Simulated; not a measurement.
# CeHf3O8: one candidate of a structure search

The task: take a trial cell of CeHf3O8 to zero force and stress.

Program: an electronic-structure code. Level of theory: DFT PBE, scalar-relativistic, plane waves, PAW. These are calculated values, not measurements.

## 1. The starting structure

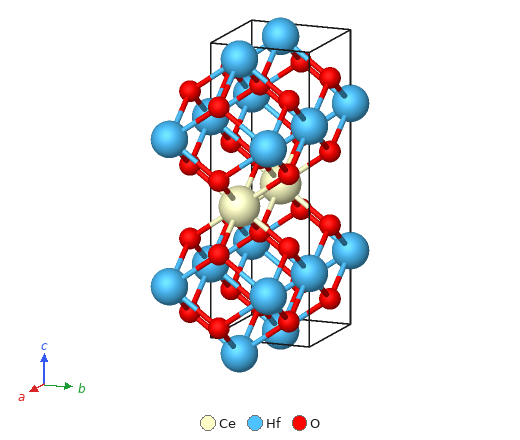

Start, viewed slightly off an axis; cerium light yellow, hafnium blue, oxygen red. 2×1×1 cells are drawn. Atoms on the faces are drawn again on the opposite ones.

As a file:

```
Ce Hf O
1.0
     3.85516    0.00000    0.00000
     0.00000    3.85516    0.00000
     0.00000    0.00000   10.90404
Ce Hf O
1 3 8
Direct
  0.50000 0.50000 0.50000
  0.00000 0.00000 0.75000
  0.50000 0.50000 0.00000
  0.00000 0.00000 0.25000
  0.50000 0.00000 0.87500
  0.00000 0.50000 0.12500
  0.50000 0.00000 0.37500
  0.00000 0.50000 0.62500
  0.50000 0.00000 0.12500
  0.00000 0.50000 0.37500
  0.50000 0.00000 0.62500
  0.00000 0.50000 0.87500
```

The start is an ordering of an alloy on its end members' structure types: elements ordered on the sites of the HfO2 type, Hf/Ce on Hf (P4/mmm, No. 123).

## 2. Probe: one point on a coarse mesh

The input, input.yaml:

```yaml
crystal:
  lattice:
    - [3.85515954, 0.0, 0.0]
    - [0.0, 3.85515954, 0.0]
    - [0.0, 0.0, 10.9040378]
  atoms:
    - { symbol: Ce, position: [0.5, 0.5, 0.5] }
    - { symbol: Hf, position: [0.0, 0.0, 0.75] }
    - { symbol: Hf, position: [0.5, 0.5, 0.0] }
    - { symbol: Hf, position: [0.0, 0.0, 0.25] }
    - { symbol: O, position: [0.5, 0.0, 0.875] }
    - { symbol: O, position: [0.0, 0.5, 0.125] }
    - { symbol: O, position: [0.5, 0.0, 0.375] }
    - { symbol: O, position: [0.0, 0.5, 0.625] }
    - { symbol: O, position: [0.5, 0.0, 0.125] }
    - { symbol: O, position: [0.0, 0.5, 0.375] }
    - { symbol: O, position: [0.5, 0.0, 0.625] }
    - { symbol: O, position: [0.0, 0.5, 0.875] }
basis:
  ecutwfc: 420
kpoints:
  mp_grid: { grid: [4, 4, 2] }
hamiltonian:
  xc: pbe
scf:
  occupations: { method: gaussian, width: 0.1 }
  lower_state_search: "off"
output:
  forces: true
  stress: true
  eigenvalues: true
```

Command:

```bash
$ dft run input.yaml --threads 1 --pin off --max-ram 2560MiB --backend cpu --events-out ev --progress --plain --runs-dir out
```

Standard output, cut to the lines that bear on the results:

```text
[...]
SCF converged after 11 iterations
Free energy (F): -58297.337079 eV
[...]
E sigma→0 (E₀):  -58297.337079 eV
Fermi energy:    12.627113 eV
[...]
--- Forces (eV/Å), atoms counted from 1 ---
  atom   1  Ce    -0.00000000    -0.00000000    -0.00000000
  atom   2  Hf     0.00000000     0.00000000     0.03996240
  atom   3  Hf    -0.00000000    -0.00000000    -0.00000000
  atom   4  Hf    -0.00000000     0.00000000    -0.03996240
  atom   5  O     -0.00000000     0.00000000     0.02036190
  atom   6  O     -0.00000000     0.00000000    -0.02036190
  atom   7  O     -0.00000000     0.00000000    -1.42995933
  atom   8  O      0.00000000     0.00000000     1.42995933
[...]
--- Stress (GPa, compression-positive) ---
      -23.742371       0.000000      -0.000000
        0.000000     -23.742371      -0.000000
       -0.000000      -0.000000     -24.161790
  P = ⅓ Tr σ = -23.8822 GPa (-238.822 kbar)
--- Band table (eV; the first three rows and the last of 12) ---
[...]
```

Run time: 14 s. Hardware: 1 thread of Arm Neoverse V2, shared host; peak memory 0.49 GiB.

From the probe: pressure -23.9 GPa, largest force 1.43 eV/Å, gap on this mesh 1.67 eV. A guess like this is first relaxed loosely on the coarse mesh.

## 3. Rough relaxation on the coarse mesh

input.yaml: that of step 2 with these lines changed.

```diff
@@ -31 +31,6 @@
   eigenvalues: true
+relax:
+  adjacent_minimum: "off"
+  f_tol: 0.04
+  max_steps: 70
+  cell: { stress_tol: 0.4 }
```

Command:

```bash
$ dft run input.yaml --threads 1 --pin off --max-ram 2560MiB --backend cpu --events-out ev --progress --plain --runs-dir out
```

Standard output:

```text
Warning: RAYON_NUM_THREADS=1 ignored (pool sized by the plan → 1); use --threads N
Engine: dft, aarch64-unknown-linux-gnu
Pseudopotentials: kind: paw
Pseudopotential: Ce, paw, valence charge 12, recommended cutoff 420 eV (normal), Ce.paw
Pseudopotential: Hf, paw, valence charge 26, recommended cutoff 420 eV (normal), Hf.paw
Pseudopotential: O, paw, valence charge 6, recommended cutoff 420 eV (normal), O.paw
Functional definition: PBE
  parameter kappa = 0.804
  parameter beta = 0.06672455060314922
  exchange = pbe_x(kappa = kappa, mu = beta*pi^2/3)
  correlation = pbe_c(beta = beta)
Crystal: 12 atoms, lattice volume = 162.059 Å³
Basis set: ecut = 420 eV, 3245 PW (Γ), exchange–correlation on 54×54×150 points (8 copies of the dense FFT grid, shifted against one another)
Bands: 83, of which v1, the nominal top of the filled ones, is band 69 counted from 1 (68 counted from 0)
Symmetry: 16 space group operations
Space group: P4/mmm (ITA 123), of the structure as read, at distance tolerance 5.5e-5 Å
k-points: 12 of 32
Non-local potential: Ce, projectors of the file, l = 0: 3, l = 1: 2, l = 2: 2, l = 3: 3
Non-local potential: Hf, projectors of the file, l = 0: 3, l = 1: 2, l = 2: 2, l = 3: 3
Non-local potential: O, projectors of the file, l = 0: 2, l = 1: 2, l = 2: 1
PAW form: soft (Blöchl's): semilocal exchange-correlation on the pseudo side does not see the compensation charge
PAW one-centre angular grid: Ce, 590 points (default); XC on 64 Gauss nodes
PAW one-centre angular grid: Hf, 590 points (default); XC on 64 Gauss nodes
PAW one-centre angular grid: O, 110 points (default); XC on 64 Gauss nodes
Initial density: superposition of atomic densities (neutral atoms: chi_scale 0, normalization atom), corrected by the library's trained network
Initial wavefunctions: pseudopotential atomic-orbital guess
Functional: x = pbe(κ = 0.804, μ = 0.2195149727645171), c = pbe(β = 0.06672455060314922)
SCF iter   1: F=—  HF=-58297.360582 eV  |F-HF|=—  |Δ(HF+E_count)|=         —  Δρ=6.92e-3  dr2=1.85e-1  ethr=1.77e-3  ⟨swp⟩=4.5  Hψ=3221  notcnv=0
preconditioner: auto → Resta (q_TF=auto, 2.656 Å⁻¹)  ε∞=5.9  [insulator: Δε(μ)=2.028 eV  Ē_g=15.181 eV  σ=0.100 eV  W_gap=1.00  n_scr=56 (ndim 8)  ℏωp=33.5 eV  f_vac=0.079  D(μ)=0.00/eV (n_scr^D=0)  ε∞_Penn≈5.9]
SCF iter   2: F=—  HF=-58297.351428 eV  |F-HF|=—  |Δ(HF+E_count)|=   9.15e-3  Δρ=8.24e-3  dr2=1.28e-1  ethr=1.34e-4  ⟨swp⟩=3.0  Hψ=2094  notcnv=0  defer=43
SCF iter   3: F=—  HF=-58297.340285 eV  |F-HF|=—  |Δ(HF+E_count)|=   1.11e-2  Δρ=2.55e-3  dr2=2.38e-2  ethr=9.31e-5  ⟨swp⟩=2.8  Hψ=1583  notcnv=0  defer=43
SCF iter   4: F=—  HF=-58297.337693 eV  |F-HF|=—  |Δ(HF+E_count)|=   2.59e-3  Δρ=1.11e-3  dr2=4.64e-3  ethr=1.72e-5  ⟨swp⟩=2.0  Hψ=1428  notcnv=0  defer=43
SCF iter   5: F=—  HF=-58297.336997 eV  |F-HF|=—  |Δ(HF+E_count)|=   6.96e-4  Δρ=4.46e-4  dr2=4.98e-4  ethr=3.36e-6  ⟨swp⟩=2.0  Hψ=1469  notcnv=0  defer=43
SCF iter   6: F=—  HF=-58297.337026 eV  |F-HF|=—  |Δ(HF+E_count)|=   2.92e-5  Δρ=3.23e-4  dr2=1.86e-4  ethr=3.61e-7  ⟨swp⟩=2.0  Hψ=1583  notcnv=0  defer=43
SCF iter   7: F=—  HF=-58297.337027 eV  |F-HF|=—  |Δ(HF+E_count)|=   4.80e-7  Δρ=1.31e-4  dr2=2.96e-5  ethr=1.35e-7  ⟨swp⟩=2.0  Hψ=1485  notcnv=0  defer=43
SCF iter   8: F=—  HF=-58297.337077 eV  |F-HF|=—  |Δ(HF+E_count)|=   5.02e-5  Δρ=3.96e-5  dr2=3.03e-6  ethr=2.14e-8  ⟨swp⟩=2.0  Hψ=1612  notcnv=0  defer=75
SCF iter   9: F=—  HF=-58297.337079 eV  |F-HF|=—  |Δ(HF+E_count)|=   1.68e-6  Δρ=2.99e-5  dr2=1.93e-6  ethr=2.19e-9  ⟨swp⟩=2.0  Hψ=1554  notcnv=0  defer=75
SCF iter  10: F=—  HF=-58297.337079 eV  |F-HF|=—  |Δ(HF+E_count)|=   1.50e-7  Δρ=7.94e-6  dr2=1.08e-7  ethr=1.40e-9  ⟨swp⟩=2.0  Hψ=1156  notcnv=0  defer=75
SCF iter  11: F=-58297.337079 eV  HF=-58297.337079 eV  |F-HF|=4.34e-9  |Δ(HF+E_count)|=   5.28e-8  Δρ=2.06e-6  dr2=8.16e-9  ethr=7.25e-11  ⟨swp⟩=10.2  Hψ=4369  notcnv=0
SCF 1 converged in 11 iterations: F = -58297.337079 eV  dr2 = 8.16e-9
relax step   1: F+E_penalty+E_count = -58297.33707878 eV  Δ(F+E_penalty+E_count) = +0.000e0 eV  max|allowed force component| = 1.430e0 eV/Å  Δτ_max = 0.0000 Å  P = -23.882 GPa  Ω = 162.059 Å³  (11 SCF iters, dr2 threshold 1.00e-7 eV, accepted)
[... from here on, the SCF cycles and remarks between the steps are left out ...]
relax step   2: F+E_penalty+E_count = -58299.63637042 eV  Δ(F+E_penalty+E_count) = -2.299e0 eV  max|allowed force component| = 4.619e-1 eV/Å  Δτ_max = 0.1074 Å  P = +0.415 GPa  Ω = 139.852 Å³  energy of the carried Pulay correction = +8.703e-2 eV  (10 SCF iters, dr2 threshold 1.20e-6 eV, accepted)
relax step   3: F+E_penalty+E_count = -58299.62358482 eV  Δ(F+E_penalty+E_count) = +1.279e-2 eV  max|allowed force component| = 3.089e-1 eV/Å  Δτ_max = 0.0615 Å  P = -0.506 GPa  Ω = 140.431 Å³  energy of the carried Pulay correction = +8.460e-2 eV  (8 SCF iters, dr2 threshold 1.20e-6 eV, rejected (line search))
relax step   4: F+E_penalty+E_count = -58299.66859887 eV  Δ(F+E_penalty+E_count) = -3.223e-2 eV  max|allowed force component| = 2.151e-2 eV/Å  Δτ_max = 0.0308 Å  P = +0.033 GPa  Ω = 140.057 Å³  energy of the carried Pulay correction = +8.617e-2 eV  (10 SCF iters, accepted)
relax step   5: F+E_penalty+E_count = -58299.62382812 eV  Δ(F+E_penalty+E_count) = +4.477e-2 eV  max|allowed force component| = 2.127e-2 eV/Å  Δτ_max = 0.0000 Å  P = -0.498 GPa  Ω = 140.057 Å³  stress off target by 5.62e-1 GPa  SCF on the basis re-selected at this cell (its energy is not comparable with the rows above)  (7 SCF iters)
relax step   6: F+E_penalty+E_count = -58299.62578222 eV  Δ(F+E_penalty+E_count) = -1.954e-3 eV  max|allowed force component| = 4.879e-3 eV/Å  Δτ_max = 0.0014 Å  P = -0.036 GPa  Ω = 139.775 Å³  energy of the carried Pulay correction = +1.368e-3 eV  (5 SCF iters, dr2 threshold 7.90e-7 eV, accepted)
relax step   7: F+E_penalty+E_count = -58299.62494907 eV  Δ(F+E_penalty+E_count) = +8.331e-4 eV  max|allowed force component| = 4.941e-3 eV/Å  Δτ_max = 0.0000 Å  P = -0.046 GPa  Ω = 139.775 Å³  stress off target by 7.37e-2 GPa  SCF on the basis re-selected at this cell (its energy is not comparable with the rows above)  (5 SCF iters)
basis re-selected at this cell: Δ(F+E_penalty+E_count) = +8.331e-4 eV, ΔP = -0.011 GPa vs the last step (what re-selecting the basis moved, of the pressure what is left beyond the Pulay correction that the steps carried, after the strain that the cell walked since its last selection, with what the two solves' SCF thresholds leave and, on support functions, any second-order correction that the steps lacked; it is no measure of the basis error at this ecutwfc). This SCF's stress stands 7.37e-2 GPa from its target on what of the cell is left free (relax.cell.stress_tol is 4.00e-1 GPa) and its largest allowed force component is 4.94e-3 eV/Å (relax.f_tol is 4.00e-2 eV/Å): within both
SCF converged after 5 iterations
Free energy (F): -58299.624949 eV
Harris-Foulkes:  -58299.624949 eV  (|F-HF|=3.43e-9)
Internal energy: -58299.624949 eV  (E = F + TS)
E sigma→0 (E₀):  -58299.624949 eV
Fermi energy:    15.261956 eV
--- Per-component energies (eV) ---
  E_band       = 73.584650
  E_kinetic    = 3049.635807
  E_local      = -21213.147548  (includes V_loc(G=0)·N_el)
  E_nonlocal   = -3411.581536
  E_hartree    = 9708.799755
  E_xc         = -1722.098873
  E_vxc        = -1810.718460  (∫ρ·V_xc dr)
  E_paw        = -27511.711562  (= ΣΔE_a)
  E_vpaw       = 4041.779989  (= ΣTr[D̂ρ^β])
  E_aug_tail   = 0.019803  (compensation charges beyond the density's cutoff)
  E_ewald      = -17199.540796
  E_smearing   = -0.000000  (= −TS)
  E_closure    = 0.000000  (closes the sum)
  Σ components = -58299.624949   (vs F -58299.624949, Δ=0.00e0)
--- Forces (eV/Å), atoms counted from 1 ---
  atom   1  Ce     0.00000000     0.00000000     0.00000000
  atom   2  Hf    -0.00000000     0.00000000     0.00167833
  atom   3  Hf     0.00000000     0.00000000     0.00000000
  atom   4  Hf     0.00000000    -0.00000000    -0.00167833
  atom   5  O     -0.00000000     0.00000000    -0.00064353
  atom   6  O     -0.00000000     0.00000000     0.00064353
  atom   7  O     -0.00000000     0.00000000    -0.00494117
  atom   8  O     -0.00000000     0.00000000     0.00494117
  atom   9  O      0.00000000    -0.00000000     0.00064353
  atom  10  O      0.00000000    -0.00000000    -0.00494117
  atom  11  O      0.00000000    -0.00000000     0.00494117
  atom  12  O      0.00000000    -0.00000000    -0.00064353
  max |Σ_I F_I| component: 1.52e-18 eV/Å
--- Stress (GPa, compression-positive) ---
       -0.032876      -0.000000      -0.000000
       -0.000000      -0.032876      -0.000000
       -0.000000      -0.000000      -0.073674
  P = ⅓ Tr σ = -0.0465 GPa (-0.465 kbar)
--- Band table (eV; the first three rows and the last of 12) ---
  k-point 0: bands = ["-46.7002", "-46.6977", "-46.6859", "-18.3297", "-15.5633", "-15.4362", "-15.3053", "-15.3053", "-15.2946", "-15.2698", "-15.2698", "-15.2275", "-15.2275", "-4.6423", "-3.7705", "-2.5797", "-2.4872", "-2.3757", "-1.9965", "-1.8316", "-1.3682", "-0.9224", "-0.9224", "1.3643", "3.3946", "3.3946", "3.3968", "3.3992", "3.3992", "3.4053", "3.4104", "3.4104", "3.4264", "3.4316", "3.4316", "3.4317", "3.4320", "3.4320", "3.4457", "3.4467", "3.4467", "3.4472", "3.4526", "3.4968", "3.5953", "8.6489", "9.4617", "9.4617", "9.4836", "10.1657", "10.1657", "10.1714", "10.1714", "10.5541", "11.2204", "11.2228", "11.4808", "11.4808", "11.7817", "13.0514", "13.0514", "13.6514", "13.6514", "13.7522", "13.7522", "13.7716", "13.8324", "13.8324", "14.1691", "16.2331", "16.3740", "16.3740", "16.6677", "16.8438", "16.8438", "17.0245", "18.3170", "18.3853", "18.5587", "18.8707", "18.9675", "19.2670", "19.4700"]
[... 3 lines left out ...]
--- Relaxed structure (5 steps of the walk, 4 accepted, 2 SCFs on fresh bases) ---
  F+E_penalty+E_count = -58299.62494907 eV   max|allowed force component| = 4.941e-3 eV/Å   (the final SCF, on the basis selected at the relaxed cell)
  cell:  # Å, volume = 139.7753 Å³
    - [3.6619902397056183, -2.7236762486286216e-34, -4.085511311197919e-34]
    - [-2.7236762486286216e-34, 3.6619902397056183, -2.7236762486286216e-34]
    - [-1.1555607482201678e-33, -7.703719771350549e-34, 10.423082920723829]
  atoms:
    - { symbol: Ce, position: [0.49999999999999994, 0.49999999999999994, 0.49999999999999994] }
    - { symbol: Hf, position: [-2.9307883254352958e-33, 1.044938199110164e-33, 0.7567018512883771] }
    - { symbol: Hf, position: [0.49999999999999994, 0.49999999999999994, 1.65718759779874e-21] }
    - { symbol: Hf, position: [-4.079804195841854e-33, 1.1448526085868332e-33, 0.24329814871162303] }
    - { symbol: O, position: [0.49999999999999994, -1.3530076283298936e-33, 0.8784631207110105] }
    - { symbol: O, position: [8.211233249592216e-34, 0.49999999999999994, 0.12153687928898925] }
    - { symbol: O, position: [0.49999999999999994, -4.537779430398721e-34, 0.36371501748887836] }
    - { symbol: O, position: [-1.7801844827800357e-34, 0.49999999999999994, 0.6362849825111215] }
    - { symbol: O, position: [0.49999999999999994, -1.3530076283298934e-33, 0.12153687928898925] }
    - { symbol: O, position: [-2.8146738574098587e-35, 0.49999999999999994, 0.36371501748887836] }
    - { symbol: O, position: [0.49999999999999994, -4.53777943039872e-34, 0.6362849825111215] }
    - { symbol: O, position: [3.2155114893718357e-34, 0.49999999999999994, 0.8784631207110105] }
```

It took 94 s on 1 thread of Arm Neoverse V2, shared host; peak memory 0.51 GiB.

The steps of the relaxation:

| step | E - E(step 1) (eV/cell) | largest force component (eV/Å) | pressure (GPa) | volume (Å³) |
| --- | --- | --- | --- | --- |
| 1 | 0.0000 | 1.4300 | -23.88 | 162.06 |
| 2 | -2.2993 | 0.4619 | 0.41 | 139.85 |
| 3 | -2.2865 | 0.3089 | -0.51 | 140.43 |
| 4 | -2.3315 | 0.0215 | 0.03 | 140.06 |
| 5 | -2.2867 | 0.0213 | -0.50 | 140.06 |
| 6 | -2.2887 | 0.0049 | -0.04 | 139.78 |
| 7 | -2.2879 | 0.0049 | -0.05 | 139.78 |

Step 1 is the start. Steps 5, 7 each repeat the geometry before them on a plane-wave basis chosen anew, so the energy can jump there without any move. Step 3 was tried and not accepted.

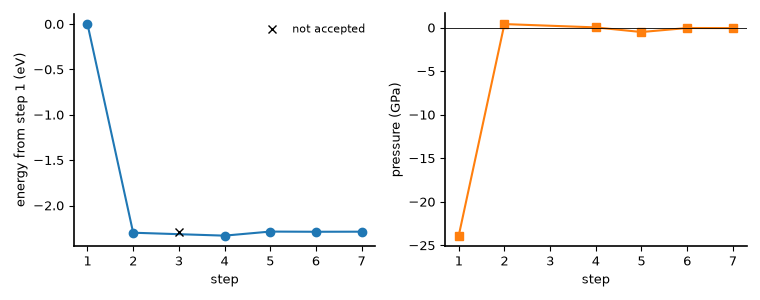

Energy and pressure along the relaxation.

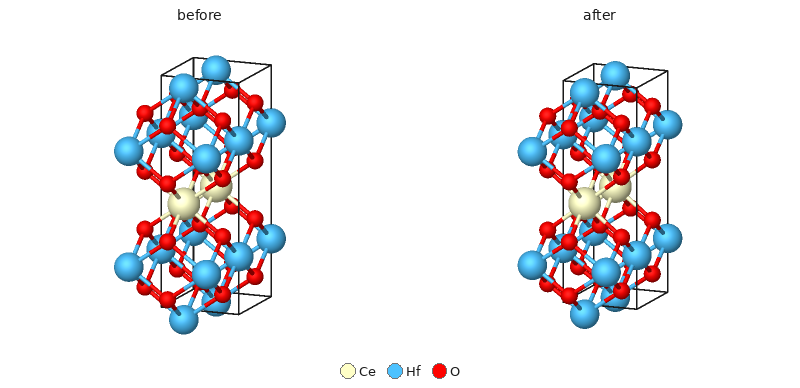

Before and after, at one scale.

|  | before | after | change |
| --- | --- | --- | --- |
| a (Å) | 3.855 | 3.662 | -5.0 % |
| b (Å) | 3.855 | 3.662 | -5.0 % |
| c (Å) | 10.904 | 10.423 | -4.4 % |
| volume (Å³/atom) | 13.50 | 11.65 | -13.8 % |
| shortest distance (Å) | 2.361 | 2.220 | -6.0 % |
| space group (0.01 Å) | P4/mmm | P4/mmm | same |

The run keeps the 16 symmetry operations of the start, so it could not have lowered the symmetry.

## 4. Coarse relaxation, continued

The end of the coarse run is made exact in the group found at a tolerance of 0.06 Å and reduced to its primitive cell.

The input, input.yaml:

```yaml
crystal:
  lattice:
    - [3.6619902397, 0.0, 0.0]
    - [0.0, 3.6619902397, 0.0]
    - [0.0, 0.0, 10.4230829207]
  atoms:
    - { symbol: Ce, position: [0.5, 0.5, 0.5] }
    - { symbol: Hf, position: [0.0, 0.0, 0.7567018513] }
    - { symbol: Hf, position: [0.5, 0.5, 0.0] }
    - { symbol: Hf, position: [0.0, 0.0, 0.2432981487] }
    - { symbol: O, position: [0.5, 0.0, 0.8784631207] }
    - { symbol: O, position: [0.0, 0.5, 0.1215368793] }
    - { symbol: O, position: [0.5, 0.0, 0.3637150175] }
    - { symbol: O, position: [0.0, 0.5, 0.6362849825] }
    - { symbol: O, position: [0.5, 0.0, 0.1215368793] }
    - { symbol: O, position: [0.0, 0.5, 0.3637150175] }
    - { symbol: O, position: [0.5, 0.0, 0.6362849825] }
    - { symbol: O, position: [0.0, 0.5, 0.8784631207] }
basis:
  ecutwfc: 420
kpoints:
  mp_grid: { grid: [6, 6, 2] }
hamiltonian:
  xc: pbe
scf:
  occupations: { method: gaussian, width: 0.1 }
  lower_state_search: "off"
output:
  forces: true
  stress: true
  eigenvalues: true
relax:
  adjacent_minimum: "off"
  f_tol: 0.04
  max_steps: 70
  cell: { stress_tol: 0.4 }
```

Command:

```bash
$ dft run input.yaml --threads 1 --pin off --max-ram 2560MiB --backend cpu --events-out ev --progress --plain --runs-dir out
```

Standard output, cut to the lines that bear on the results:

```text
[...]
relax step   2: F+E_penalty+E_count = -58299.62650919 eV  Δ(F+E_penalty+E_count) = -5.828e-9 eV  max|allowed force component| = 4.880e-3 eV/Å  Δτ_max = 0.0000 Å  P = -0.046 GPa  Ω = 139.775 Å³  stress off target by 7.49e-2 GPa  SCF on the basis re-selected at this cell (its energy is not [...]
SCF converged after 3 iterations
Free energy (F): -58299.626509 eV
[...]
E sigma→0 (E₀):  -58299.626509 eV
Fermi energy:    15.261615 eV
[...]
--- Forces (eV/Å), atoms counted from 1 ---
  atom   1  Ce    -0.00000000    -0.00000000    -0.00000000
  atom   2  Hf     0.00000000     0.00000000     0.00121530
  atom   3  Hf    -0.00000000    -0.00000000    -0.00000000
  atom   4  Hf    -0.00000000     0.00000000    -0.00121530
  atom   5  O      0.00000000     0.00000000    -0.00050270
  atom   6  O     -0.00000000     0.00000000     0.00050270
[...]
  cell:  # Å, volume = 139.7753 Å³
    - [3.6619902397, 0.0, 0.0]
    - [0.0, 3.6619902397, 0.0]
    - [0.0, 0.0, 10.4230829207]
  atoms:
    - { symbol: Ce, position: [0.49999999999999994, 0.49999999999999994, 0.5] }
    - { symbol: Hf, position: [0.0, 0.0, 0.7567018513] }
    - { symbol: Hf, position: [0.49999999999999994, 0.49999999999999994, 0.0] }
    - { symbol: Hf, position: [0.0, 0.0, 0.2432981487] }
    - { symbol: O, position: [0.49999999999999994, 0.0, 0.8784631207] }
    - { symbol: O, position: [0.0, 0.49999999999999994, 0.1215368793] }
    - { symbol: O, position: [0.49999999999999994, 0.0, 0.3637150175] }
    - { symbol: O, position: [0.0, 0.49999999999999994, 0.6362849825] }
    - { symbol: O, position: [0.49999999999999994, 0.0, 0.1215368793] }
    - { symbol: O, position: [0.0, 0.49999999999999994, 0.3637150175] }
    - { symbol: O, position: [0.49999999999999994, 0.0, 0.6362849825] }
    - { symbol: O, position: [0.0, 0.49999999999999994, 0.8784631207] }
```

Run time: 36 s. Hardware: 1 thread of Arm Neoverse V2, shared host; peak memory 0.52 GiB.

(Continued in part 2 of 2.)
